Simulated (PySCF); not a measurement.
CH$_{8}$B$_{2}$S

Input

```
{"job": {"kind": "nmr", "xc": "PBE0", "basis": "pcSseg-1", "pop": false}, "charge": 0, "multiplicity": 1}
B      0.391955     0.741604     1.129533
S     -1.098544     0.156992    -0.057487
C     -0.667553    -1.575031    -0.351971
B      0.234761     1.121467    -0.891167
H      0.360382     1.958227     1.064653
H      1.395349     0.197547     0.697424
H      0.124128     0.366955     2.249245
H     -1.021804    -2.165053     0.503018
H      0.421915    -1.668976    -0.446655
H     -1.164964    -1.913664    -1.270020
H     -0.029174     2.272864    -1.104740
H      1.053549     0.507067    -1.521833
```

Command:

```sh
OMP_NUM_THREADS=1 python ens_run.py task.json out
```

Geometry: PBE0-D3(BJ)/def2-SVP.

All numbers below come from PBE0/pcSseg-1, SCF density, gas phase, non-relativistic in PySCF 2.14.0.

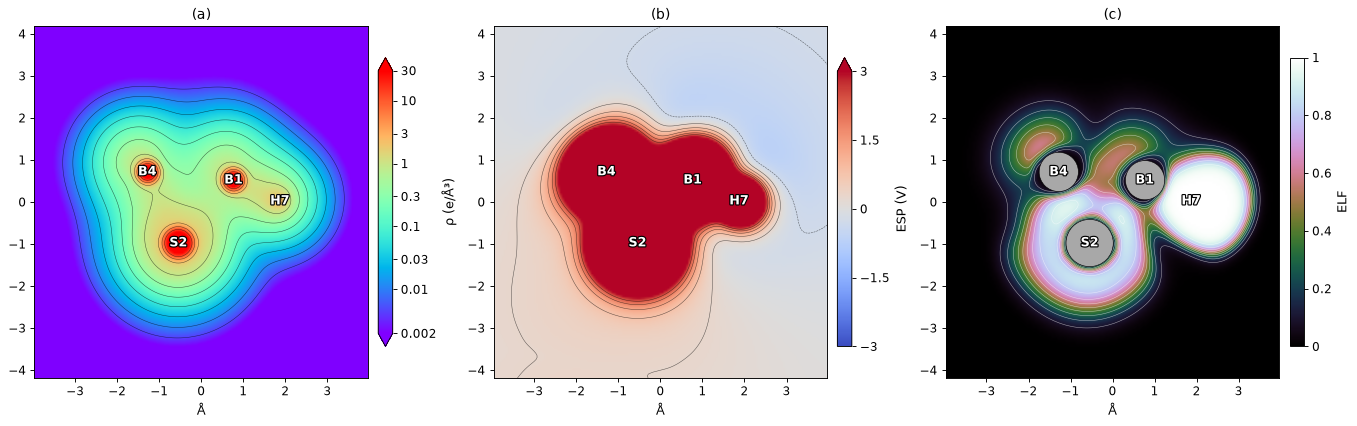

Figure 1. (a) electron density; (b) electrostatic potential; (c) electron localisation function on the plane of atoms S2, B1 and H7. Grey discs cover the atomic cores in the ELF map.

Question: Interpret the plot.

Answer: Atoms in the plane: B, S and H. B–S (1.84 Å): ρ is about 1.1 e/Å³ halfway, with its minimum of 0.93 e/Å³ about 0.6 Å from B; the ELF peaks at about 0.90 between the atoms; a covalent bond. B–S (1.99 Å): the density is about 0.85 e/Å³ at the midpoint, with its minimum of 0.63 e/Å³ about 0.6 Å from B; the ELF peaks at about 0.90 between the atoms (a shared electron pair). B–H (1.21 Å): the density is about 1.1 e/Å³ at the midpoint; the ELF climbs to about 1 towards the hydrogen, as it does in any bond to H: an ordinary covalent bond to hydrogen. The ELF also peaks beside S2, away from the bonds: lone-pair regions. In this plane, outside the dense part of the molecule, the potential is most negative (−0.7 V) near H7.

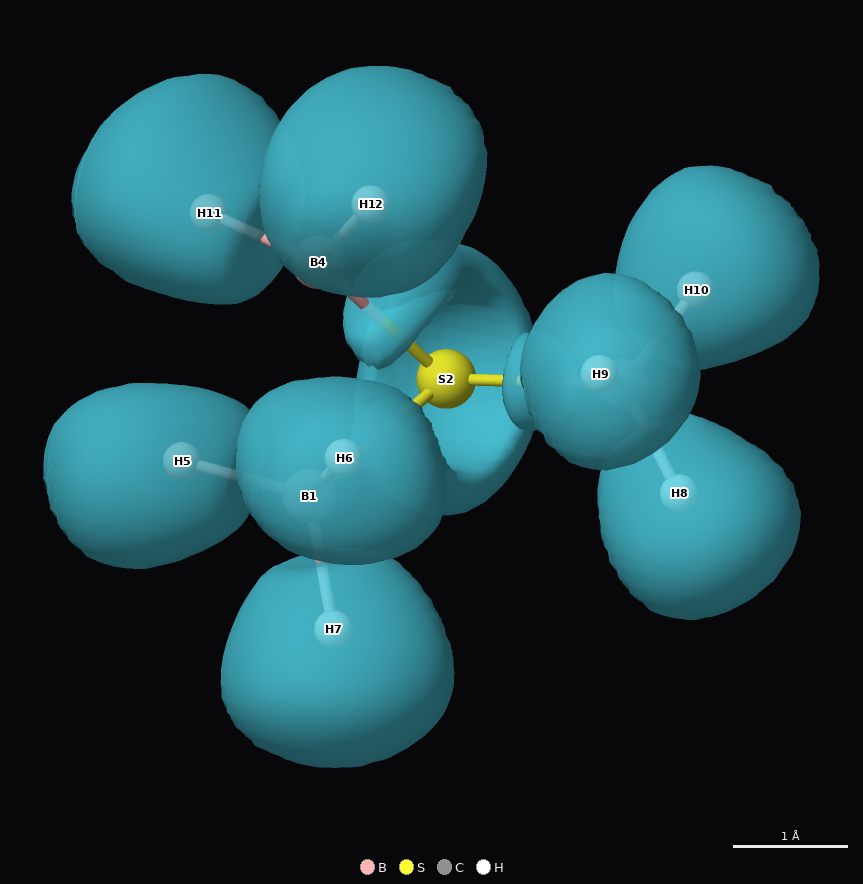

Figure 2. Isosurface of the electron localisation function at 0.8 (cyan), seen across its widest extent. Only the valence region is drawn (cores and ρ < 0.01 e/Å³ removed).

Question: Where are the electrons localised?

Answer: The ELF exceeds this value in one region between bonded C–S atoms (shared pairs), eight regions around hydrogen nuclei and one region on S in which the atom's valence shell and bonds are merged. Along the contacts the grid gives the following. C–S (1.81 Å): the ELF peaks at about 0.95 between the atoms, as expected for a shared electron pair.

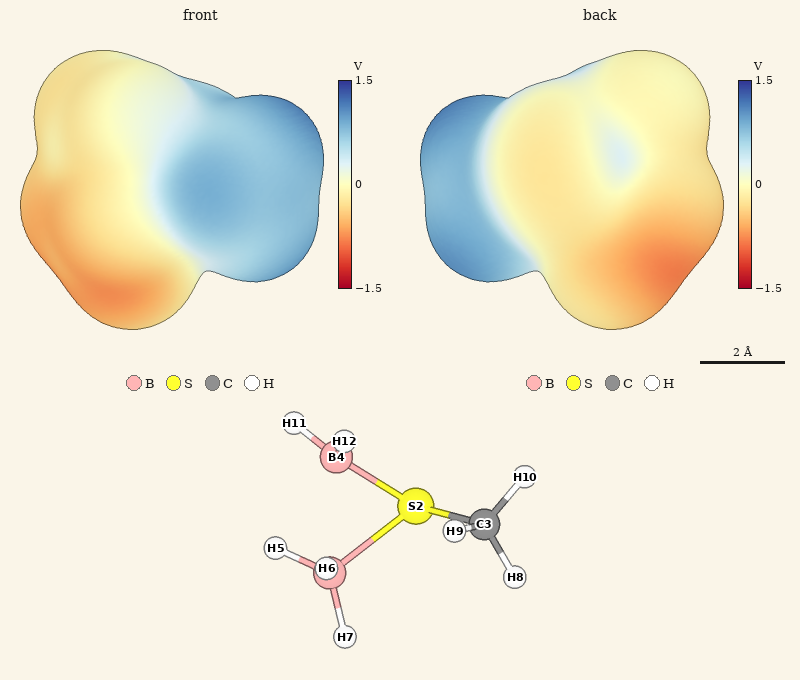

Figure 3. The electrostatic potential painted on the density surface at 0.001 e/bohr³, seen from the front and from behind; red is negative and blue positive. The bare structure is drawn below in the same view.

Question: Describe the electrostatic potential map.

Answer: The most negative region (about −0.8 V, or −18 kcal/mol for a unit charge) lies over H5, the most positive (about +1.1 V, or +25 kcal/mol for a unit charge) over H10.

Question: What dipole moment does the calculation give?

Answer: Its dipole moment is 2.95 D.

The PBE0/pcSseg-1 NMR shielding run behind this (12 atoms in its input) took 17 s of wall time on one thread of Arm Neoverse N1, with a peak memory of 0.54 GiB. The host was shared with other jobs, which can slow a run.
